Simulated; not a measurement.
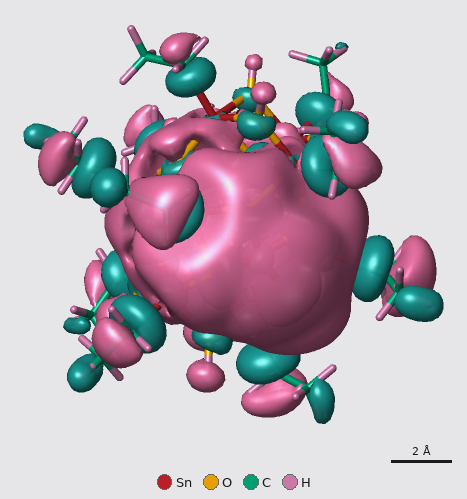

The picture shows: C22H61O20Sn12 (charge +3). The LUMO at ±0.02 Å⁻³ᐟ² (teal and pink are the two phases), seen at an oblique angle.

Geometry: r2SCAN-D4/def2-SVP; core potentials replace the inner electrons of Sn.

Level of theory: RKS PBE0-D4/def2-SVP.

C22H61O20Sn12 (charge +3), 115 atoms.

> What is the character of this orbital?

No atom holds more than about 25 % of it (Hirshfeld); by element the shares are Sn 45 %, O 35 %, C 15 % and H 5 %. Its energy is −9.41 eV.

The PBE0-D4/def2-SVP single point behind this (115 atoms in its input) took 25 s of wall time on one NVIDIA H100 GPU, with 11 threads of AMD EPYC 7R13. The host was shared with other jobs. The program was a development build.
